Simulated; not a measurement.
## Electronic structure of NaI3 in real space

```yaml
crystal:
  lattice:
    - [7.33448, 0.00000, 0.00000]
    - [-3.66724, 6.35184, 0.00000]
    - [0.00000, 0.00000, 6.71737]
  atoms:
    - { symbol: Na, position: [0.00000, 0.00000, 0.50000] }
    - { symbol: Na, position: [0.00000, 0.00000, 0.00000] }
    - { symbol: I, position: [0.32500, 0.00000, 0.75000] }
    - { symbol: I, position: [0.32500, 0.32500, 0.25000] }
    - { symbol: I, position: [0.00000, 0.32500, 0.75000] }
    - { symbol: I, position: [0.67500, 0.00000, 0.25000] }
    - { symbol: I, position: [0.67500, 0.67500, 0.75000] }
    - { symbol: I, position: [0.00000, 0.67500, 0.25000] }
```

Space group P6₃/mcm; built by placing these elements on a known structure type; not relaxed (largest force 0.8 eV/Å).

Theory: DFT, PAW plane waves, PBE.

In a PAW calculation such maps are meaningful between the atoms, not at the nuclei.

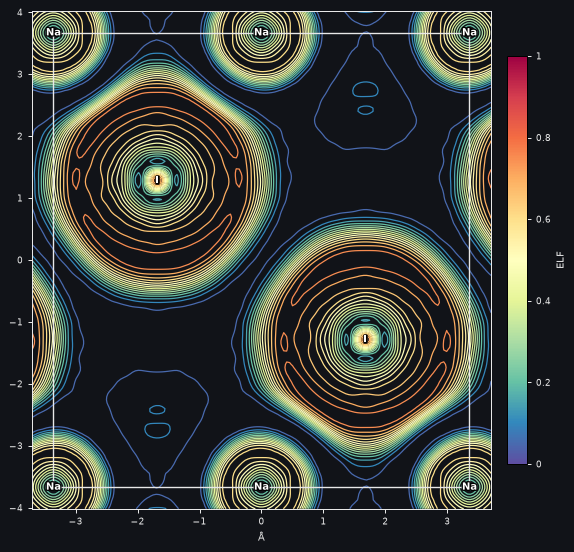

Figure 1. ELF on the (11̄0) plane of the conventional cell.

What do the fields say about this system?

Atoms in the plane: Na and I. Na–I (2.92 Å): the ELF peaks at about 0.75 in the valence shell of I, 1.3 Å from its nucleus, and is about 0.65 at the midpoint. The features right at Na lie inside the PAW spheres, where the map follows smoothed inner orbitals and isn't to be read closely.

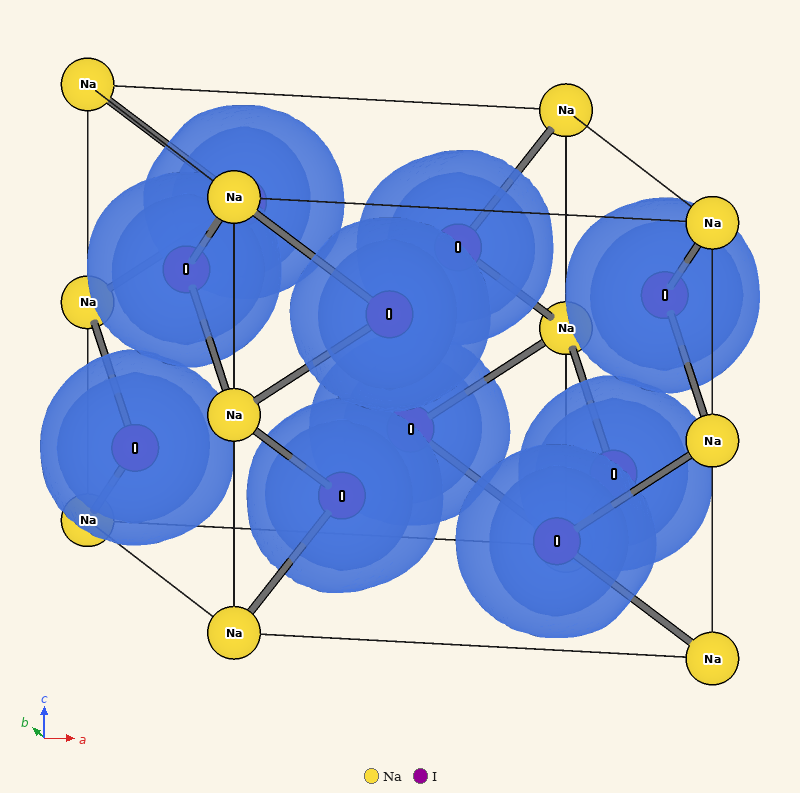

Figure 2. Isosurface of the ELF at 0.7 (blue), seen slightly off an axis. Core shells are left out. Sticks mark near contacts.

Describe the localisation domains.

The ELF exceeds this value in six regions wrapped around I (the valence shell of each), counted in one cell of 8 atoms. Regions shared between cells count once.

What Bader charges does the calculation give?

Electrons move from Na towards I. Bader charges: Na +0.80 and I −0.27 e.

Metal or insulator at this level of theory?

It is gapless in this calculation (a metal or semimetal).

Timing: the run behind this (8 atoms in its input) took 68 s on one thread (processor not recorded). The program was a development build.
